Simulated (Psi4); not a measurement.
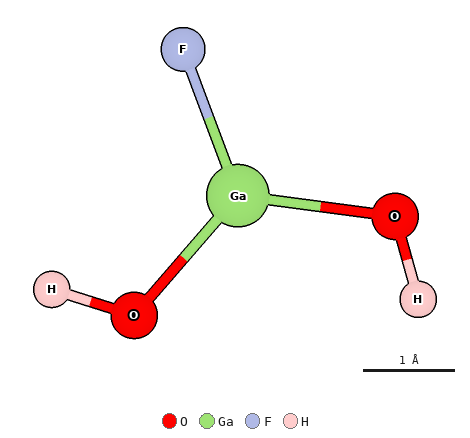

Figure 1. The structure (ball-and-stick view, seen on its broad side). Sticks mark near contacts. Bond lengths as drawn: F–Ga 1.74 Å, Ga–O 1.76 to 1.77 Å and H–O 0.96 Å.

**Single-point calculation of GaH$_{2}$O$_{2}$F**

- system: GaH$_{2}$O$_{2}$F, multiplicity 3, SMILES [OH][Ga]([OH])[F]
- method: M06-2X/6-31G*, UKS (Psi4 1.11)

The run did not end well. The geometry is that of the parent species in another charge or spin state. The geometry comes from this level: PBE0-D4/def2-TZVP.

## The input (input.dat)
```
memory 2.2 GB

molecule {
  0 3
  O     -0.297200     1.351000    -0.574800
  Ga    -0.068200    -0.342400    -0.117600
  O      0.794400    -0.842300     1.335300
  F     -0.722600    -1.588800    -1.144800
  H     -0.788800     1.459000    -1.392800
  H      1.124200    -0.100400     1.848500
  symmetry c1
  no_reorient
  no_com
}

set globals {
  basis 6-31G*
  reference uks
  puream true
  e_convergence 1e-09
  d_convergence 1e-06
  scf_type pk
  dft_radial_points 99
  dft_spherical_points 590
  maxiter 150
  orbital_optimizer_package ooo
}

E, wfn = energy('m06-2x', return_wfn=True)
oeprop(wfn, 'MAYER_INDICES', 'QUADRUPOLE', 'WIBERG_LOWDIN_INDICES', title='M06-2X')
```

Run on 1 thread of Intel Xeon (Granite Rapids), 32 GiB of memory available, shared host.

Command:
```bash
psi4 input.dat output.dat -n 1
```

## Log
```
Psi4 1.11 release

   => Loading Basis Set <=

    Name: 6-31G*
    Role: ORBITAL
    Keyword: BASIS

         ---------------------------------------------------------
                                   SCF
                              UKS Reference
                        1 Threads,   2098 MiB Core
         ---------------------------------------------------------

  ==> Geometry <==

    Molecular point group: c1
    Full point group: C1

    Geometry (in Angstrom), charge = 0, multiplicity = 3:

       Center              X                  Y                   Z               Mass
    ------------   -----------------  -----------------  -----------------  -----------------
         O           -0.297200000000     1.351000000000    -0.574800000000    15.994914619570
         GA          -0.068200000000    -0.342400000000    -0.117600000000    68.925573500000
         O            0.794400000000    -0.842300000000     1.335300000000    15.994914619570
         F           -0.722600000000    -1.588800000000    -1.144800000000    18.998403162730
         H           -0.788800000000     1.459000000000    -1.392800000000     1.007825032230
         H            1.124200000000    -0.100400000000     1.848500000000     1.007825032230

  Running in c1 symmetry.

  Rotational constants: A =      0.19738  B =      0.16520  C =      0.08994 [cm^-1]
  Rotational constants: A =   5917.33688  B =   4952.63548  C =   2696.39785 [MHz]
  Nuclear repulsion =  297.914371308642558

  Charge       = 0
  Multiplicity = 3
  Electrons    = 58
  Nalpha       = 30
  Nbeta        = 28

  ==> Algorithm <==

  SCF Algorithm Type is PK.
  DIIS enabled.
  MOM disabled.
  Fractional occupation disabled.
  Guess Type is SAD.
  Energy threshold   = 1.00e-09
  Density threshold  = 1.00e-06
  Integral threshold = 1.00e-12

  ==> Primary Basis <==

  Basis Set: 6-31G*
    Blend: 6-31G*
    Number of shells: 34
    Number of basis functions: 78
    Number of Cartesian functions: 84
    Spherical Harmonics?: true
    Max angular momentum: 2

  ==> DFT Potential <==

   => LibXC <=

    Version 7.1.2

   => Composite Functional: M06-2X <=

    Deriv               =              1
    GGA                 =           TRUE
    Meta                =           TRUE

    Exchange Hybrid     =           TRUE
    MP2 Hybrid          =          FALSE

   => Exchange Functionals <=

    1.0000   XC_HYB_MGGA_X_M06_2X

   => Exact (HF) Exchange <=

    0.5400               HF

   => Correlation Functionals <=

    1.0000   XC_MGGA_C_M06_2X

   => LibXC Density Thresholds  <==

    XC_MGGA_C_M06_2X:  1.00E-12
    XC_HYB_MGGA_X_M06_2X:  1.00E-15

   => Molecular Quadrature <=

    Radial Scheme          =       TREUTLER
    Pruning Scheme         =           NONE
    Nuclear Scheme         =       TREUTLER

    Blocking Scheme        =         OCTREE
    BS radius alpha        =              1
    Pruning alpha          =              1
    Radial Points          =             99
    Spherical Points       =            590
    Total Points           =         337324
    Total Blocks           =           2473
    Max Points             =            256
    Max Functions          =             76
    Weights Tolerance      =       1.00E-15

  ==> Integral Setup <==

  Using in-core PK algorithm.
   Calculation information:
      Number of atoms:                   6
      Number of AO shells:              34
      Number of primitives:             96
      Number of atomic orbitals:        84
      Number of basis functions:        78

      Integral cutoff                 1.00e-12
      Number of threads:                 1

  Performing in-core PK
  Using 9495642 doubles for integral storage.
  We computed 157840 shell quartets total.
  Whereas there are 177310 unique shell quartets.

  ==> DiskJK: Disk-Based J/K Matrices <==

    J tasked:                  Yes
    K tasked:                  Yes
    wK tasked:                  No
    Memory [MiB]:              282
    Schwarz Cutoff:          1E-12

  Cached 50.0% of DFT collocation blocks in 0.679 [GiB].

  Minimum eigenvalue in the overlap matrix is 1.7816309202E-02.
  Reciprocal condition number of the overlap matrix is 4.7408145508E-03.
    Using symmetric orthogonalization.

  ==> Pre-Iterations <==

  SCF Guess: Superposition of Atomic Densities via on-the-fly atomic UHF (no occupation information).

   -------------------------
    Irrep   Nso     Nmo
   -------------------------
     A         78      78
   -------------------------
    Total      78      78
   -------------------------

  ==> Iterations <==

                        Total Energy        Delta E     RMS |[F,P]|

   @UKS iter SAD: -2171.93634194775495   -2.17194e+03   0.00000e+00
   @UKS iter   1: -2174.04323673675754   -2.17404e+03   3.67438e-02 ADIIS+DIIS
   @UKS iter   2: -2174.04323673675754    0.00000e+00   1.17113e-01 EDIIS+DIIS
   @UKS iter   3: -2175.58896377731253   -1.54573e+00   9.20870e-03 EDIIS+DIIS
   @UKS iter   4: -2175.75460018059584   -1.65636e-01   4.96266e-03 ADIIS+DIIS
   @UKS iter   5: -2175.76597836150268   -1.13782e-02   3.94516e-03 ADIIS+DIIS
   @UKS iter   6: -2175.80004151857429   -3.40632e-02   1.72323e-03 ADIIS+DIIS
   @UKS iter   7: -2175.80786078786514   -7.81927e-03   1.89754e-04 ADIIS+DIIS
   @UKS iter   8: -2175.80811921702298   -2.58429e-04   7.26160e-05 DIIS
   @UKS iter   9: -2175.80817801757439   -5.88006e-05   3.03977e-05 DIIS
[... 131 lines of further cycles ...]
   @UKS iter 141: -2175.80831927065037    0.00000e+00   2.23209e-05 ODA
   @UKS iter 142: -2175.80832019744594   -9.26796e-07   7.39697e-06 ODA
   @UKS iter 143: -2175.80832357891541   -3.38147e-06   1.64091e-05 ODA
   @UKS iter 144: -2175.80832482043206   -1.24152e-06   1.36268e-05 ODA
   @UKS iter 145: -2175.80832584114705   -1.02071e-06   1.66080e-05 ODA
   @UKS iter 146: -2175.80832834201556   -2.50087e-06   1.29544e-05 DIIS
   @UKS iter 147: -2175.80832834201556    0.00000e+00   4.90645e-06 DIIS
   @UKS iter 148: -2175.80832834201556    0.00000e+00   1.80853e-05 DIIS
   @UKS iter 149: -2175.80832834201556    0.00000e+00   1.87045e-05 DIIS
   @UKS iter 150: -2175.80832834201556    0.00000e+00   1.88080e-05 DIIS

RuntimeError:
Fatal Error: SCF did not converge and FAIL_ON_MAXITER is set to true.

Printing out the relevant lines from the Psithon --> Python processed input file:
    core.set_global_option("SCF_TYPE", "pk")
    core.set_global_option("DFT_RADIAL_POINTS", 99)
    core.set_global_option("DFT_SPHERICAL_POINTS", 590)
    core.set_global_option("MAXITER", 150)
    core.set_global_option("ORBITAL_OPTIMIZER_PACKAGE", "ooo")
--> E, wfn = energy('m06-2x', return_wfn=True)
    oeprop(wfn, 'MAYER_INDICES', 'QUADRUPOLE', 'WIBERG_LOWDIN_INDICES', title='M06-2X')

!----------------------------------------------------------------------------------!
!                                                                                  !
! Fatal Error: SCF did not converge and FAIL_ON_MAXITER is set to true.            !
!                                                                                  !
!----------------------------------------------------------------------------------!

    Psi4 run time: 0:03:40.79
```

## Outcome

| quantity | value |
| --- | --- |
| outcome | not converged |
| wall time | 3.7 min |
| peak memory | 1 GiB |

The run did not converge: “Fatal Error: SCF did not converge and FAIL_ON_MAXITER is set to true.” Its last values are not results.
